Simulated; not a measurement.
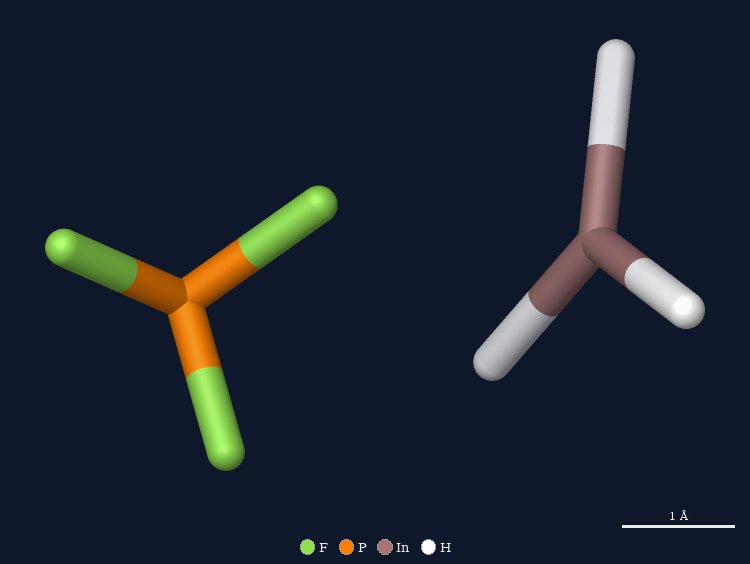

The picture shows the input geometry.

The calculation was set up as follows.

```yaml
crystal:
  periodic: [false, false, false]
  atoms:
    - {symbol: F, position_ang: [1.840261, -2.064320, 1.562554]}
    - {symbol: P, position_ang: [0.446014, -1.572517, 1.039481]}
    - {symbol: F, position_ang: [0.499701, -2.247777, -0.372487]}
    - {symbol: F, position_ang: [0.932636, -0.123914, 0.577299]}
    - {symbol: In, position_ang: [-0.904318, 1.503639, -0.696596]}
    - {symbol: H, position_ang: [-0.841629, 2.770069, 0.469096]}
    - {symbol: H, position_ang: [-0.074828, 1.615832, -2.200204]}
    - {symbol: H, position_ang: [-1.897837, 0.118978, -0.379143]}
basis:
  gaussian: {orbitals: def2-SVP}
hamiltonian: {xc: {name: PBE}}
md: {timestep: 1 fs, n_steps: 50, ensemble: nve, temperature: 1500, initial_velocities: maxwell_boltzmann, seed: 569}
```

Command:

```sh
dft run in.yaml --threads 4 --pin off --events-out ev --progress --plain --max-ram 10444MiB
```

What the program printed (its end):

```
mean field -22641.04452004 eV, -832.0430394602 hartree, gradient 1.3e-5 eV, S^2 0.000000; 1 other end points of the search recorded, 0 dependent functions left out
the calculation of the forces begins
reference -22641.04456742 eV, -832.0430412016 hartree; 33, 33 occupied and 68, 68 virtual orbitals, 1141 factors
md step    50: t =    50.00 fs  T =   875.9 K  F+E_penalty+E_count = -22641.04452004 eV  E_kin = 0.679304 eV  conserved = -22640.36521592 eV  (28 SCF iters)
Total energy: -22641.04456742 eV, -832.0430412016 hartree
Atom 0 at     1.955106    -2.323293     1.308413 Å, force    -1.696168     1.214094    -0.265735 eV/Å
Atom 1 at     0.493310    -1.471030     1.165809 Å, force     0.949483    -2.701635     0.849646 eV/Å
Atom 2 at     0.159844    -1.872489    -0.358521 Å, force     0.172578     0.063116    -0.039098 eV/Å
Atom 3 at     1.067238    -0.009746     0.922757 Å, force     0.550279     1.269964    -0.466002 eV/Å
Atom 4 at    -0.905037     1.438017    -0.742363 Å, force     0.974669     0.537215    -1.172932 eV/Å
Atom 5 at    -1.950645     2.096849     0.560393 Å, force     0.377993    -0.306568    -0.327910 eV/Å
Atom 6 at     0.664362     2.422795    -1.476219 Å, force    -1.273409    -0.690800     0.756371 eV/Å
Atom 7 at    -1.195332    -0.002468    -1.847423 Å, force    -0.055423     0.614616     0.665661 eV/Å
Dipole moment:    -0.243794    -0.145151     0.330889 e Å
```

The run converged.

Run time: the run behind this (8 atoms in its input) took 49 s (wall time) on 4 threads of Arm Neoverse V1. The host was shared, so the time is rough. The program was a development build.
